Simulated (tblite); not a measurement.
## Run report: C5H9GeS, frequency calculation

System: C5H9GeS, multiplicity 2.
Method: GFN2-xTB harmonic vibrations, gas phase (tblite 0.8.0).

It belongs to a series of runs on one base structure; here: H removed from Ge.

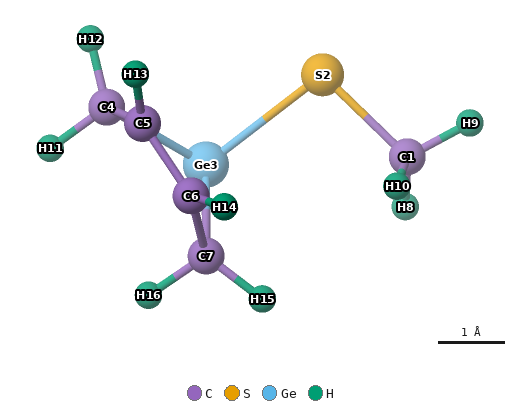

**Figure 1.** The structure as given in the input (ball-and-stick view, seen at a tilt; atoms are numbered from 1 in the order of the input). Sticks mark near contacts. Bond lengths as drawn: C–C 1.34 to 1.47 Å, C–Ge 2.10 to 2.12 Å, C–H 1.08 to 1.09 Å, C–S 1.82 Å and Ge–S 2.30 Å.

**The input**
```
{"job": {"kind": "ir", "xc": "GFN2-xTB", "basis": "xTB"}, "charge": 0, "multiplicity": 2}
C      2.684545    -0.311323     0.245576
S      1.589132    -1.134369    -0.955273
Ge    -0.260681    -1.481227     0.359934
C     -1.794763    -0.835066    -0.923656
C     -1.446052     0.584611    -1.031305
C     -0.866140     1.193920     0.015907
C     -0.607375     0.417939     1.231001
H      2.663501    -0.843790     1.192183
H      3.686475    -0.333370    -0.169396
H      2.360198     0.715888     0.380170
H     -2.688294    -1.006732    -0.322370
H     -1.901011    -1.330844    -1.883779
H     -1.563162     1.091556    -1.978958
H     -0.500104     2.209305    -0.057659
H      0.148146     0.851121     1.881202
H     -1.512015     0.221325     1.807462
```

The first line tells a small driver script what to run in tblite; the rest is the geometry in Å.

Run on 1 CPU thread, shared host.

Launch command:
```bash
OMP_NUM_THREADS=1 python <driver script> task.json out
```

**Log**
```
mode    cm-1     km/mol
  1      27.2      3.10
  2      74.1      0.42
  3     107.4      2.54
  4     117.8      0.78
  5     164.0      1.43
  6     169.0      1.78
  7     271.2     12.40
  8     334.5     36.93
  9     376.7     11.12
 10     428.2     11.60
 11     453.3      4.40
 12     645.7      0.11
 13     681.7     60.35
 14     705.2      5.86
 15     719.7     10.99
 16     730.2     20.15
 17     866.9      0.18
 18     933.4      0.38
 19     947.1      0.08
 20     996.1      3.01
 21    1029.3     14.62
 22    1044.2     22.08
 23    1049.1      0.10
 24    1073.3      7.66
 25    1129.9     10.23
 26    1200.8      6.14
 27    1313.3      2.45
 28    1330.6      2.67
 29    1426.2      0.57
 30    1433.6      0.68
 31    1446.2      5.01
 32    1459.4      5.92
 33    1585.7     48.80
 34    2938.9      2.67
 35    2941.5     51.59
 36    3005.4     19.69
 37    3015.1      5.05
 38    3020.4     18.40
 39    3028.5      7.57
 40    3044.3     24.19
 41    3053.7      2.86
 42    3061.1     45.42
```

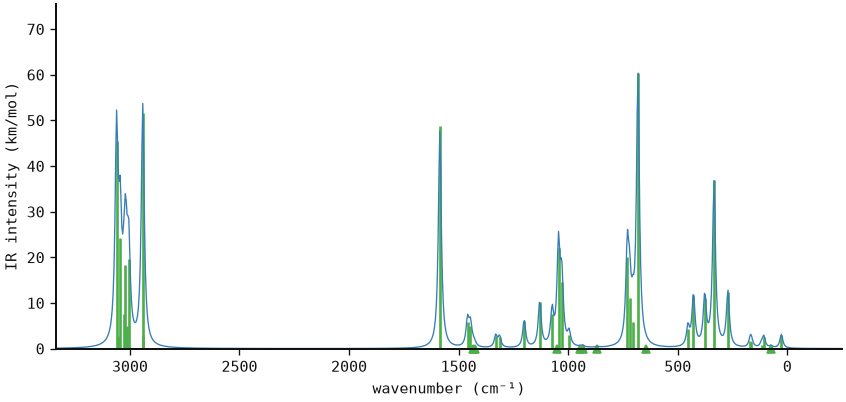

**Figure 2.** Harmonic infrared spectrum, unscaled: sticks (degenerate modes added up, dark ones marked on the axis) with a Lorentzian envelope of 16 cm⁻¹ full width, scaled to the tallest stick. 42 modes from 27 to 3061 cm⁻¹, none imaginary. The strongest line is at 682 cm⁻¹ (60 km/mol).

**Key numbers**

- outcome: converged
- total energy: −555.9319 eV
- zero-point energy: 76.3110 kcal/mol
- wall time: 0.61 s
- peak memory: 0.18 GiB

Hardware used: one thread of Arm Neoverse V1. The machine was shared with other jobs.
